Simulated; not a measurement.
## K8Ta8O23N (charge +1): geometry relaxation (part 1 of 2)

System: K8Ta8O23N (defect cell, 40 atoms in the cell, total charge +1).
Method: DFT, PBEsol, PAW, plane waves.

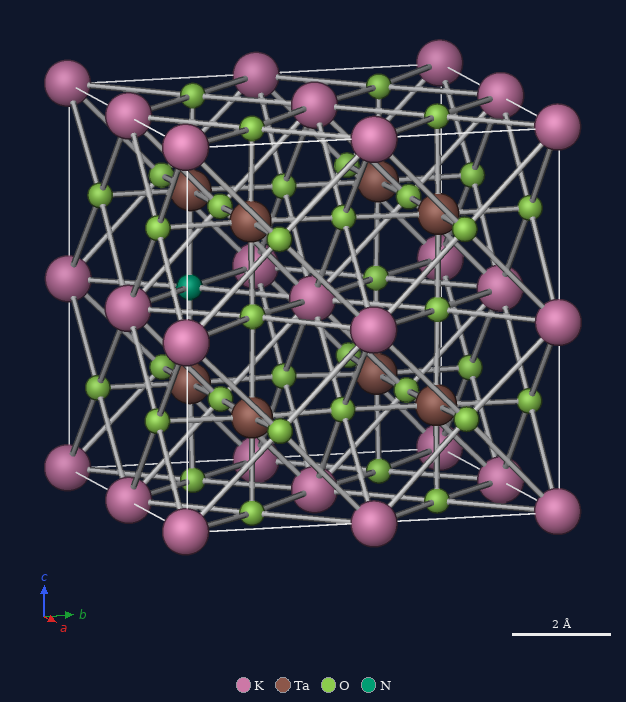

The structure as given in the input (ball-and-stick view of the cell of the calculation, seen slightly off an axis).

Key numbers:

- outcome: converged
- electrons treated: 318
- free energy: −103912.8148 eV
- Fermi energy: 8.877 eV
- net moment of the cell: 2.00 μB
- largest force (length of the vector) at the end: 0.032 eV/Å
- hardware: 8 threads of Arm Neoverse-V1, 18 GiB of memory available, shared host
- wall time: 63 s (CPU time 7.6 min)
- peak memory: 1.4 GiB

Remarks:

Spin–orbit coupling is left out, which matters for Ta. The k-point mesh is coarse for a cell of this size, so the results may not be converged.

Input:
```yaml
crystal:
  lattice:
    - [7.970878, 0.000000, 0.000000]
    - [0.000000, 7.970878, 0.000000]
    - [0.000000, 0.000000, 7.970878]
  atoms:
    - { symbol: K, position: [0.999316, 0.996143, 0.002297] }
    - { symbol: K, position: [0.999119, 0.998280, 0.493745] }
    - { symbol: K, position: [0.003643, 0.501459, 0.996813] }
    - { symbol: K, position: [0.001531, 0.500910, 0.500828] }
    - { symbol: K, position: [0.495192, 0.003116, 0.999724] }
    - { symbol: K, position: [0.504226, 0.998912, 0.500639] }
    - { symbol: K, position: [0.498036, 0.501697, 0.001561] }
    - { symbol: K, position: [0.502546, 0.494830, 0.498489] }
    - { symbol: Ta, position: [0.247717, 0.246034, 0.250541], spin: 0.667 }
    - { symbol: Ta, position: [0.249240, 0.247600, 0.752449], spin: 0.667 }
    - { symbol: Ta, position: [0.246741, 0.748078, 0.248131] }
    - { symbol: Ta, position: [0.252664, 0.749970, 0.749561] }
    - { symbol: Ta, position: [0.750418, 0.253521, 0.244613] }
    - { symbol: Ta, position: [0.750520, 0.249693, 0.754645] }
    - { symbol: Ta, position: [0.751089, 0.748218, 0.250900] }
    - { symbol: Ta, position: [0.750720, 0.754211, 0.747357] }
    - { symbol: O, position: [0.249874, 0.253327, 0.998123] }
    - { symbol: O, position: [0.249078, 0.753639, 0.995780] }
    - { symbol: O, position: [0.244099, 0.747621, 0.497350] }
    - { symbol: O, position: [0.749004, 0.254210, 0.995946] }
    - { symbol: O, position: [0.750122, 0.255538, 0.507077] }
    - { symbol: O, position: [0.749701, 0.751271, 0.001566] }
    - { symbol: O, position: [0.746259, 0.753765, 0.498863] }
    - { symbol: O, position: [0.999249, 0.250330, 0.250654] }
    - { symbol: O, position: [0.996435, 0.249350, 0.749036] }
    - { symbol: O, position: [0.994969, 0.752497, 0.254348] }
    - { symbol: O, position: [0.996924, 0.747422, 0.749060] }
    - { symbol: O, position: [0.502260, 0.247764, 0.251662] }
    - { symbol: O, position: [0.499913, 0.246889, 0.752301] }
    - { symbol: O, position: [0.501323, 0.747529, 0.248408] }
    - { symbol: O, position: [0.500227, 0.753883, 0.750801] }
    - { symbol: O, position: [0.247237, 0.998856, 0.251315] }
    - { symbol: O, position: [0.253005, 0.003366, 0.752529] }
    - { symbol: O, position: [0.247348, 0.498246, 0.255271] }
    - { symbol: O, position: [0.247952, 0.498104, 0.749305] }
    - { symbol: O, position: [0.747138, 0.000332, 0.247638] }
    - { symbol: O, position: [0.755644, 0.999083, 0.751148] }
    - { symbol: O, position: [0.749887, 0.497037, 0.251968] }
    - { symbol: O, position: [0.748411, 0.499745, 0.751267] }
    - { symbol: N, position: [0.244879, 0.246121, 0.499838], spin: 0.667 }
  symmetry: { detect: false }
kpoints:
  mp_grid: { grid: [1, 1, 1], shift: [0.25, 0.25, 0.25] }
hamiltonian:
  xc: pbesol
total_charge: 1
magnetization:
  spin_polarized: true
scf:
  occupations: { method: fermi_dirac, width: 0.01 }
relax:
  f_tol: 0.03
  max_steps: 80
  escape_saddle: false
  adjacent_minimum: "off"
output:
  forces: true
  eigenvalues: true
  populations: true
  charged_corrections: { epsilon: 200 }
```

Run as:
```bash
dft run in.yaml --threads 8 --pin off --max-ram 17100MiB --runs-dir r --events-out ev --progress --plain
```

Output:
```
Pseudopotentials: kind: paw
Functional definition: PBEsol
  exchange = pbesol_x
  correlation = pbesol_c
Crystal: 40 atoms, lattice volume = 506.429 Å³
Basis set: ecut = 420 eV, 9843 PW (Γ), exchange–correlation on 108×108×108 points (8 copies of the dense FFT grid, shifted against one another)
Bands: 201, of which v1, the nominal top of the filled ones, is band 159 counted from 1 (158 counted from 0)
Symmetry: 1 space group operations
k-points: 1
Non-local potential: K, projectors of the file, l = 0: 3, l = 1: 2, l = 2: 2
Non-local potential: Ta, projectors of the file, l = 0: 3, l = 1: 2, l = 2: 2, l = 3: 1
Non-local potential: O, projectors of the file, l = 0: 2, l = 1: 2, l = 2: 1
Non-local potential: N, projectors of the file, l = 0: 2, l = 1: 2, l = 2: 1
PAW form: soft (Blöchl's): semilocal exchange-correlation on the pseudo side does not see the compensation charge
PAW frozen core: K, regenerated for the run's functional, and the local potential with it (the file was generated under x = pbe(κ = 0.804, μ = 0.2195149727645171), c = pbe(β = 0.06672455060314922))
PAW frozen core: Ta, regenerated for the run's functional, and the local potential with it (the file was generated under x = pbe(κ = 0.804, μ = 0.2195149727645171), c = pbe(β = 0.06672455060314922))
PAW frozen core: O, regenerated for the run's functional, and the local potential with it (the file was generated under x = pbe(κ = 0.804, μ = 0.2195149727645171), c = pbe(β = 0.06672455060314922))
PAW frozen core: N, regenerated for the run's functional, and the local potential with it (the file was generated under x = pbe(κ = 0.804, μ = 0.2195149727645171), c = pbe(β = 0.06672455060314922))
PAW one-centre angular grid: K, 110 points (default); XC on 64 Gauss nodes
PAW one-centre angular grid: Ta, 590 points (default); XC on 64 Gauss nodes
PAW one-centre angular grid: O, 110 points (default); XC on 64 Gauss nodes
PAW one-centre angular grid: N, 110 points (default); XC on 64 Gauss nodes
Initial density: superposition of atomic densities (chi_scale 0.1, normalization cell, long waves kept (reshape's long-wave potential 0.08 eV rms))
Starting moments: Σ|m| = 2.001 μB on 3 of 40 sites
Initial wavefunctions: pseudopotential atomic-orbital guess
Functional: x = pbesol(κ = 0.804, μ = 0.12345679012345678), c = pbesol(β = 0.046)
SCF iter   1: F=—  HF=-103914.340172 eV  |F-HF|=—  |Δ(HF+E_count)|=         —  Δρ=3.26e-2 (↑2.94e-2 ↓3.26e-2)  dr2=1.50e1  dr2_m=3.35e-1  M=2.000 μB ∫|m|=2.115 μB  β_m=0.30  ethr=3.10e-3  ⟨swp⟩=6.0  Hψ=1675  notcnv=0  defer=12
Mixer restart at iter 1: flushing history
preconditioner: auto → Resta (q_TF=auto, 2.525 Å⁻¹)  ε∞=4.5  [insulator: Δε(μ)=0.315 eV  Ē_g=13.537 eV  σ=0.010 eV  W_gap=1.00  n_scr=146 (ndim 8)  ℏωp=25.5 eV  f_vac=0.000  D(μ)=0.00/eV (n_scr^D=0)  ε∞_Penn≈4.5]
spin=Collinear: Resta preconditioning applied to the charge; magnetization (m = ρ↑ − ρ↓) channel mixes plain (no charge-response kernel on spin).
SCF iter   2: F=—  HF=-103912.915260 eV  |F-HF|=—  |Δ(HF+E_count)|=    1.42e0  Δρ=2.28e-2 (↑2.09e-2 ↓2.28e-2)  dr2=7.41e0  dr2_m=1.92e-1  M=2.000 μB ∫|m|=2.105 μB  β_m=0.63  ethr=3.10e-3  ⟨swp⟩=2.0  Hψ=466  notcnv=0  defer=45
SCF iter   3: F=—  HF=-103912.298291 eV  |F-HF|=—  |Δ(HF+E_count)|=   6.17e-1  Δρ=5.96e-3 (↑5.13e-3 ↓5.96e-3)  dr2=5.85e-1  dr2_m=1.44e-2  M=2.000 μB ∫|m|=2.182 μB  β_m=0.65  ethr=2.33e-3  ⟨swp⟩=2.0  Hψ=670  notcnv=0  defer=70
SCF iter   4: F=—  HF=-103912.226961 eV  |F-HF|=—  |Δ(HF+E_count)|=   7.13e-2  Δρ=3.67e-3 (↑2.91e-3 ↓3.67e-3)  dr2=1.91e-1  dr2_m=4.65e-3  M=1.999 μB ∫|m|=2.273 μB  β_m=0.64  ethr=1.84e-4  ⟨swp⟩=2.0  Hψ=616  notcnv=0  defer=70
SCF iter   5: F=—  HF=-103912.211193 eV  |F-HF|=—  |Δ(HF+E_count)|=         —  Δρ=1.47e-3 (↑1.13e-3 ↓1.47e-3)  dr2=2.12e-2  dr2_m=2.33e-3  M=2.000 μB ∫|m|=2.344 μB  β_m=0.64  ethr=6.01e-5  ⟨swp⟩=2.0  Hψ=622  notcnv=0  defer=70
Mixer restart at iter 5: flushing history
SCF iter   6: F=—  HF=-103912.213642 eV  |F-HF|=—  |Δ(HF+E_count)|=   2.45e-3  Δρ=7.94e-4 (↑6.11e-4 ↓7.94e-4)  dr2=6.23e-3  dr2_m=8.55e-4  M=2.000 μB ∫|m|=2.356 μB  β_m=0.73  ethr=6.66e-6  ⟨swp⟩=2.0  Hψ=622  notcnv=0  defer=70
SCF iter   7: F=—  HF=-103912.215152 eV  |F-HF|=—  |Δ(HF+E_count)|=   1.51e-3  Δρ=3.87e-4 (↑3.87e-4 ↓3.61e-4)  dr2=2.06e-3  dr2_m=1.06e-4  M=2.000 μB ∫|m|=2.363 μB  β_m=0.74  ethr=1.96e-6  ⟨swp⟩=2.0  Hψ=637  notcnv=0  defer=70
SCF iter   8: F=—  HF=-103912.215187 eV  |F-HF|=—  |Δ(HF+E_count)|=   3.57e-5  Δρ=1.42e-4 (↑1.42e-4 ↓1.28e-4)  dr2=2.98e-4  dr2_m=6.49e-6  M=2.000 μB ∫|m|=2.367 μB  β_m=0.74  ethr=6.47e-7  ⟨swp⟩=2.0  Hψ=622  notcnv=0  defer=70
SCF iter   9: F=—  HF=-103912.215211 eV  |F-HF|=—  |Δ(HF+E_count)|=   2.40e-5  Δρ=5.39e-5 (↑4.53e-5 ↓5.39e-5)  dr2=4.15e-5  dr2_m=1.74e-6  M=2.000 μB ∫|m|=2.368 μB  β_m=0.76  ethr=9.37e-8  ⟨swp⟩=2.0  Hψ=618  notcnv=0  defer=70
SCF iter  10: F=-103912.215213 eV  HF=-103912.215223 eV  |F-HF|=1.03e-5  |Δ(HF+E_count)|=   1.18e-5  Δρ=3.20e-5 (↑2.83e-5 ↓3.20e-5)  dr2=1.65e-5  dr2_m=1.52e-7  M=2.000 μB ∫|m|=2.369 μB  ethr=7.08e-9  ⟨swp⟩=12.5  Hψ=2413  notcnv=0
SCF 1 converged in 10 iterations: F = -103912.215213 eV  dr2 = 1.65e-5
  greatest PAW one-centre occupation: 1.000 electrons in one spin orbital (limit 2), on the Ta atom at site 13 (counted from 0), in its partial waves of l = 0
relax step   1: F+E_penalty+E_count = -103912.21521295 eV  Δ(F+E_penalty+E_count) = +0.000e0 eV  max|allowed force component| = 2.087e0 eV/Å  Δτ_max = 0.0000 Å  (10 SCF iters, dr2 threshold 2.25e-5 eV, accepted)
Initial density: handed on by an earlier stage of this run
Starting moments: Σ|m| = 2.001 μB on 3 of 40 sites; this step starts from the density that it was given
Initial wavefunctions: those handed on with the density
iter 1 solved again at ethr=7.52e-4 eV; its pass at ethr=3.10e-3 eV (dr2=2.39e0 eV) is discarded
SCF iter   1: F=—  HF=-103913.054436 eV  |F-HF|=—  |Δ(HF+E_count)|=         —  Δρ=9.34e-3 (↑6.58e-3 ↓9.34e-3)  dr2=2.39e0  dr2_m=6.23e-2  M=2.000 μB ∫|m|=2.352 μB  β_m=0.30  ethr=7.52e-4  ⟨swp⟩=1.0  Hψ=1569  notcnv=0  defer=52
preconditioner: auto → Resta (q_TF=auto, 2.525 Å⁻¹)  ε∞=4.8  [insulator: Δε(μ)=0.914 eV  Ē_g=13.090 eV  σ=0.010 eV  W_gap=1.00  n_scr=146 (ndim 8)  ℏωp=25.5 eV  f_vac=0.012  D(μ)=0.00/eV (n_scr^D=0)  ε∞_Penn≈4.8]
spin=Collinear: Resta preconditioning applied to the charge; magnetization (m = ρ↑ − ρ↓) channel mixes plain (no charge-response kernel on spin).
SCF iter   2: F=—  HF=-103912.790612 eV  |F-HF|=—  |Δ(HF+E_count)|=   2.64e-1  Δρ=5.87e-3 (↑4.10e-3 ↓5.87e-3)  dr2=1.02e0  dr2_m=3.34e-2  M=2.000 μB ∫|m|=2.345 μB  β_m=0.55  ethr=7.51e-4  ⟨swp⟩=1.5  Hψ=404  notcnv=0  defer=57
SCF iter   3: F=—  HF=-103912.538625 eV  |F-HF|=—  |Δ(HF+E_count)|=   2.52e-1  Δρ=1.52e-3 (↑1.52e-3 ↓1.44e-3)  dr2=6.04e-2  dr2_m=8.64e-4  M=2.000 μB ∫|m|=2.332 μB  β_m=0.58  ethr=3.22e-4  ⟨swp⟩=2.0  Hψ=669  notcnv=0  defer=70
SCF iter   4: F=—  HF=-103912.528880 eV  |F-HF|=—  |Δ(HF+E_count)|=   9.75e-3  Δρ=8.48e-4 (↑7.74e-4 ↓8.48e-4)  dr2=1.37e-2  dr2_m=1.90e-4  M=2.000 μB ∫|m|=2.333 μB  β_m=0.65  ethr=1.90e-5  ⟨swp⟩=2.0  Hψ=583  notcnv=0  defer=70
SCF iter   5: F=—  HF=-103912.527816 eV  |F-HF|=—  |Δ(HF+E_count)|=   1.06e-3  Δρ=3.52e-4 (↑2.75e-4 ↓3.52e-4)  dr2=1.76e-3  dr2_m=1.37e-4  M=2.000 μB ∫|m|=2.334 μB  β_m=0.76  ethr=4.31e-6  ⟨swp⟩=2.0  Hψ=621  notcnv=0  defer=70
SCF iter   6: F=—  HF=-103912.527927 eV  |F-HF|=—  |Δ(HF+E_count)|=   1.11e-4  Δρ=2.17e-4 (↑2.17e-4 ↓2.10e-4)  dr2=7.86e-4  dr2_m=8.07e-6  M=2.000 μB ∫|m|=2.336 μB  β_m=0.68  ethr=5.55e-7  ⟨swp⟩=2.0  Hψ=638  notcnv=0  defer=70
SCF iter   7: F=—  HF=-103912.527866 eV  |F-HF|=—  |Δ(HF+E_count)|=   6.12e-5  Δρ=7.14e-5 (↑6.23e-5 ↓7.14e-5)  dr2=7.82e-5  dr2_m=1.86e-6  M=2.000 μB ∫|m|=2.336 μB  β_m=0.70  ethr=2.47e-7  ⟨swp⟩=2.0  Hψ=618  notcnv=0  defer=70
relax step   2: F+E_penalty+E_count = -103912.52790036 eV  Δ(F+E_penalty+E_count) = -3.127e-1 eV  max|allowed force component| = 1.188e0 eV/Å  Δτ_max = 0.2000 Å  (8 SCF iters, dr2 threshold 1.00e-4 eV, accepted)
preconditioner: auto → Resta (q_TF=auto, 2.525 Å⁻¹)  ε∞=4.8  [insulator: Δε(μ)=0.334 eV  Ē_g=13.071 eV  σ=0.010 eV  W_gap=1.00  n_scr=146 (ndim 8)  ℏωp=25.5 eV  f_vac=0.012  D(μ)=0.00/eV (n_scr^D=0)  ε∞_Penn≈4.8]
spin=Collinear: Resta preconditioning applied to the charge; magnetization (m = ρ↑ − ρ↓) channel mixes plain (no charge-response kernel on spin).
relax step   3: F+E_penalty+E_count = -103912.78724626 eV  Δ(F+E_penalty+E_count) = -2.593e-1 eV  max|allowed force component| = 4.614e-1 eV/Å  Δτ_max = 0.1005 Å  (7 SCF iters, dr2 threshold 8.82e-5 eV, accepted)
preconditioner: auto → Resta (q_TF=auto, 2.525 Å⁻¹)  ε∞=4.8  [insulator: Δε(μ)=0.611 eV  Ē_g=13.073 eV  σ=0.010 eV  W_gap=1.00  n_scr=146 (ndim 8)  ℏωp=25.5 eV  f_vac=0.012  D(μ)=0.00/eV (n_scr^D=0)  ε∞_Penn≈4.8]
spin=Collinear: Resta preconditioning applied to the charge; magnetization (m = ρ↑ − ρ↓) channel mixes plain (no charge-response kernel on spin).
relax step   4: F+E_penalty+E_count = -103912.80946211 eV  Δ(F+E_penalty+E_count) = -2.222e-2 eV  max|allowed force component| = 1.437e-1 eV/Å  Δτ_max = 0.0308 Å  (6 SCF iters, dr2 threshold 3.21e-5 eV, accepted)
preconditioner: auto → Resta (q_TF=auto, 2.525 Å⁻¹)  ε∞=4.8  [insulator: Δε(μ)=0.705 eV  Ē_g=13.068 eV  σ=0.010 eV  W_gap=1.00  n_scr=146 (ndim 8)  ℏωp=25.5 eV  f_vac=0.012  D(μ)=0.00/eV (n_scr^D=0)  ε∞_Penn≈4.8]
spin=Collinear: Resta preconditioning applied to the charge; magnetization (m = ρ↑ − ρ↓) channel mixes plain (no charge-response kernel on spin).
relax step   5: F+E_penalty+E_count = -103912.81085638 eV  Δ(F+E_penalty+E_count) = -1.394e-3 eV  max|allowed force component| = 9.202e-2 eV/Å  Δτ_max = 0.0256 Å  (6 SCF iters, dr2 threshold 2.01e-6 eV, accepted)
preconditioner: auto → Resta (q_TF=auto, 2.525 Å⁻¹)  ε∞=4.8  [insulator: Δε(μ)=0.710 eV  Ē_g=13.068 eV  σ=0.010 eV  W_gap=1.00  n_scr=146 (ndim 8)  ℏωp=25.5 eV  f_vac=0.012  D(μ)=0.00/eV (n_scr^D=0)  ε∞_Penn≈4.8]
spin=Collinear: Resta preconditioning applied to the charge; magnetization (m = ρ↑ − ρ↓) channel mixes plain (no charge-response kernel on spin).
SCF iter   6: F=—  HF=-103912.813409 eV  |F-HF|=—  |Δ(HF+E_count)|=   3.83e-7  Δρ=6.98e-6 (↑6.22e-6 ↓6.98e-6)  dr2=7.81e-7  dr2_m=5.57e-9  M=2.000 μB ∫|m|=2.325 μB  β_m=0.68  ethr=4.84e-10  ⟨swp⟩=2.0  Hψ=638  notcnv=0  defer=70
SCF iter   7: F=—  HF=-103912.813409 eV  |F-HF|=—  |Δ(HF+E_count)|=   1.29e-8  Δρ=1.82e-6 (↑1.80e-6 ↓1.82e-6)  dr2=6.84e-8  dr2_m=1.40e-9  M=2.000 μB ∫|m|=2.325 μB  β_m=0.75  ethr=2.45e-10  ⟨swp⟩=2.0  Hψ=631  notcnv=0  defer=70
SCF iter   8: F=-103912.813409 eV  HF=-103912.813409 eV  |F-HF|=2.15e-8  |Δ(HF+E_count)|=   5.63e-8  Δρ=9.79e-7 (↑8.41e-7 ↓9.79e-7)  dr2=3.21e-8  dr2_m=1.44e-10  M=2.000 μB ∫|m|=2.325 μB  ethr=2.15e-11  ⟨swp⟩=10.0  Hψ=1660  notcnv=0
SCF 6 converged in 8 iterations: F = -103912.813409 eV  dr2 = 3.21e-8
  greatest PAW one-centre occupation: 1.000 electrons in one spin orbital (limit 2), on the Ta atom at site 8 (counted from 0), in its partial waves of l = 0
relax step   6: F+E_penalty+E_count = -103912.81340870 eV  Δ(F+E_penalty+E_count) = -2.552e-3 eV  max|allowed force component| = 6.014e-2 eV/Å  Δτ_max = 0.0104 Å  (8 SCF iters, accepted)
SCF iter   1: F=—  HF=-103912.813296 eV  |F-HF|=—  |Δ(HF+E_count)|=         —  Δρ=2.29e-4 (↑1.86e-4 ↓2.29e-4)  dr2=7.69e-4  dr2_m=1.79e-5  M=2.000 μB ∫|m|=2.326 μB  β_m=0.65  ethr=2.87e-6  ⟨swp⟩=2.0  Hψ=732  notcnv=0  defer=70
preconditioner: auto → Resta (q_TF=auto, 2.525 Å⁻¹)  ε∞=4.8  [insulator: Δε(μ)=0.715 eV  Ē_g=13.066 eV  σ=0.010 eV  W_gap=1.00  n_scr=146 (ndim 8)  ℏωp=25.5 eV  f_vac=0.012  D(μ)=0.00/eV (n_scr^D=0)  ε∞_Penn≈4.8]
spin=Collinear: Resta preconditioning applied to the charge; magnetization (m = ρ↑ − ρ↓) channel mixes plain (no charge-response kernel on spin).
SCF iter   2: F=—  HF=-103912.814256 eV  |F-HF|=—  |Δ(HF+E_count)|=   9.60e-4  Δρ=8.45e-5 (↑7.06e-5 ↓8.45e-5)  dr2=8.75e-5  dr2_m=3.44e-6  M=2.000 μB ∫|m|=2.326 μB  β_m=0.56  ethr=2.42e-7  ⟨swp⟩=2.0  Hψ=645  notcnv=0  defer=70
SCF iter   3: F=—  HF=-103912.814244 eV  |F-HF|=—  |Δ(HF+E_count)|=   1.19e-5  Δρ=3.53e-5 (↑3.14e-5 ↓3.53e-5)  dr2=2.22e-5  dr2_m=4.93e-7  M=2.000 μB ∫|m|=2.326 μB  β_m=0.55  ethr=2.75e-8  ⟨swp⟩=2.0  Hψ=631  notcnv=0  defer=70
SCF iter   4: F=—  HF=-103912.814242 eV  |F-HF|=—  |Δ(HF+E_count)|=   2.71e-6  Δρ=1.34e-5 (↑1.26e-5 ↓1.34e-5)  dr2=3.49e-6  dr2_m=7.02e-8  M=2.000 μB ∫|m|=2.326 μB  β_m=0.70  ethr=7.00e-9  ⟨swp⟩=2.0  Hψ=533  notcnv=0  defer=70
SCF iter   5: F=-103912.814241 eV  HF=-103912.814241 eV  |F-HF|=4.11e-7  |Δ(HF+E_count)|=   2.22e-7  Δρ=6.10e-6 (↑5.65e-6 ↓6.10e-6)  dr2=6.58e-7  dr2_m=3.27e-9  M=2.000 μB ∫|m|=2.326 μB  ethr=4.66e-10  ⟨swp⟩=9.0  Hψ=1798  notcnv=0
SCF 7 converged in 5 iterations: F = -103912.814241 eV  dr2 = 6.58e-7
relax step   7: F+E_penalty+E_count = -103912.81424099 eV  Δ(F+E_penalty+E_count) = -8.323e-4 eV  max|allowed force component| = 3.864e-2 eV/Å  Δτ_max = 0.0037 Å  (5 SCF iters, dr2 threshold 1.48e-6 eV, accepted)
SCF iter   1: F=—  HF=-103912.813721 eV  |F-HF|=—  |Δ(HF+E_count)|=         —  Δρ=1.39e-4 (↑1.22e-4 ↓1.39e-4)  dr2=2.96e-4  dr2_m=6.79e-6  M=2.000 μB ∫|m|=2.326 μB  β_m=0.65  ethr=7.63e-7  ⟨swp⟩=2.0  Hψ=732  notcnv=0  defer=70
preconditioner: auto → Resta (q_TF=auto, 2.525 Å⁻¹)  ε∞=4.8  [insulator: Δε(μ)=0.716 eV  Ē_g=13.067 eV  σ=0.010 eV  W_gap=1.00  n_scr=146 (ndim 8)  ℏωp=25.5 eV  f_vac=0.012  D(μ)=0.00/eV (n_scr^D=0)  ε∞_Penn≈4.8]
spin=Collinear: Resta preconditioning applied to the charge; magnetization (m = ρ↑ − ρ↓) channel mixes plain (no charge-response kernel on spin).
SCF iter   2: F=—  HF=-103912.814791 eV  |F-HF|=—  |Δ(HF+E_count)|=   1.07e-3  Δρ=4.92e-5 (↑4.61e-5 ↓4.92e-5)  dr2=3.37e-5  dr2_m=1.17e-6  M=2.000 μB ∫|m|=2.326 μB  β_m=0.59  ethr=9.29e-8  ⟨swp⟩=2.0  Hψ=597  notcnv=0  defer=70
SCF iter   3: F=—  HF=-103912.814784 eV  |F-HF|=—  |Δ(HF+E_count)|=   7.18e-6  Δρ=2.57e-5 (↑1.94e-5 ↓2.57e-5)  dr2=8.42e-6  dr2_m=2.47e-7  M=2.000 μB ∫|m|=2.326 μB  β_m=0.54  ethr=1.06e-8  ⟨swp⟩=2.0  Hψ=608  notcnv=0  defer=70
SCF iter   4: F=—  HF=-103912.814783 eV  |F-HF|=—  |Δ(HF+E_count)|=   1.26e-6  Δρ=7.84e-6 (↑7.84e-6 ↓7.82e-6)  dr2=8.29e-7  dr2_m=4.10e-8  M=2.000 μB ∫|m|=2.326 μB  β_m=0.69  ethr=2.65e-9  ⟨swp⟩=2.0  Hψ=580  notcnv=0  defer=70
SCF iter   5: F=—  HF=-103912.814783 eV  |F-HF|=—  |Δ(HF+E_count)|=   1.79e-8  Δρ=2.87e-6 (↑2.49e-6 ↓2.87e-6)  dr2=1.23e-7  dr2_m=2.69e-9  M=2.000 μB ∫|m|=2.326 μB  β_m=0.69  ethr=2.61e-10  ⟨swp⟩=2.0  Hψ=588  notcnv=0  defer=70
SCF iter   6: F=-103912.814783 eV  HF=-103912.814783 eV  |F-HF|=2.18e-8  |Δ(HF+E_count)|=   3.96e-9  Δρ=1.34e-6 (↑1.30e-6 ↓1.34e-6)  dr2=3.53e-8  dr2_m=4.26e-10  M=2.000 μB ∫|m|=2.326 μB  ethr=3.14e-11  ⟨swp⟩=10.0  Hψ=1430  notcnv=0
SCF 8 converged in 6 iterations: F = -103912.814783 eV  dr2 = 3.53e-8
relax step   8: F+E_penalty+E_count = -103912.81478280 eV  Δ(F+E_penalty+E_count) = -5.418e-4 eV  max|allowed force component| = 2.608e-2 eV/Å  Δτ_max = 0.0024 Å  (6 SCF iters, accepted)
```
